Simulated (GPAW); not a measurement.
## Al chain with one Si atom in line: current against bias, fitted and tested on a withheld row

System: Al chain with one Si atom in line, 14 Al and 1 Si in the cell. Cell as run: a = 9.000, b = 9.000, c = 35.748 Å, angles 90.0, 90.0, 90.0°, 15 atoms. From the study “Ballistic transport through an Al chain with one Si atom in line, from relaxation to T(E)”.

Method: GPAW LCAO, PAW setups; relaxation of the junction within the symmetry of its start, lead ends held; GPAW LCAO, PAW setups; Landauer transmission from Green's functions with principal layers (ASE), zero bias (GPAW 26.7.0). Settings shared by all rows: DZP basis, PBE, grid spacing 0.2 Å, smearing width 0.1 eV, energies (-2, 2, 0.025) eV, broadening 0.0001 eV, 1×1×2 SCF mesh, 12 k-points along the leads, period 9.6 Å, temperature 300 K. The leads kept an estimated spacing and the cell its length, so the junction may be under some tension or compression. The geometry comes from the orbital basis, which tends to overbind, and kept the symmetry of the start, so a structure of lower symmetry may lie lower. The currents use the zero-bias T(E) throughout, which holds only while the bias is small against the distance to the nearest feature.

Current through one cell, from the zero-bias transmission. not self-consistent under bias; the bias window is split evenly.

Results; the value marked ? is withheld:

```tsv
bias (V)	current (μA)
0.1	11.5
0.2	22.9
0.5	54.3
1	?
1.5	116.2
2	149.0
```

**Question.** Choose a law, fit it, and give the withheld current (bias = 1 V).

**Law.** With a transmission fixed at zero bias and a window split evenly, the current is odd in the bias: the first term is the conductance and the next ones follow the change of the transmission across the window. In symbols, I = c1 V + c3 V³ + c5 V⁵, with current in μA.

**Fit.** Least squares on 5 rows gives c1 = 114.764, c3 = -24.951 and c5 = 3.7214.

```tsv
bias (V)	computed	fit	computed − fit
0.1	11.5	11.45	0.05
0.2	22.9	22.75	0.15
0.5	54.3	54.38	-0.08
1.5	116.2	116.20	0.00
2	149.0	149.00	0.00
```

In this fit the linear term is a conductance of 1.48 G₀ (G₀ = 77.48 μS).

**Prediction.** At bias = 1 V the law predicts 93.53 μA. The computed value is 88.8 μA, 4.73 below the prediction (5.1 % of it). The row lies between fitted rows, so this is an interpolation. The miss is 61 times the rms residual of the fit, 0.08.

So the prediction fails: the law follows the fitted rows but not this one.

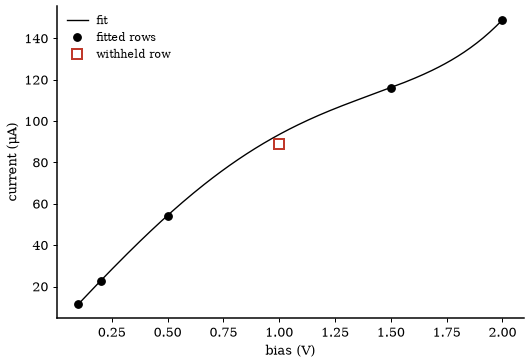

The rows, the fitted law and the withheld row.

Cost of the run (GPAW, transmission, PBE, LCAO, Al14Si, 15 atoms, k-mesh 1×1×2, basis dzp, transverse mesh 1×1): 69 s of wall time on 1 thread of Arm Neoverse V1, shared host.

[Logs are printed without paths, hosts, clocks, repeated set-up lines and the standing remarks that a program may print on its own settings, such as how far it seeks lower states.]

[Hosts, paths, dates, database ids (printed as entryN), source tags and the programs' standing remarks are cut or masked in the printed files.]
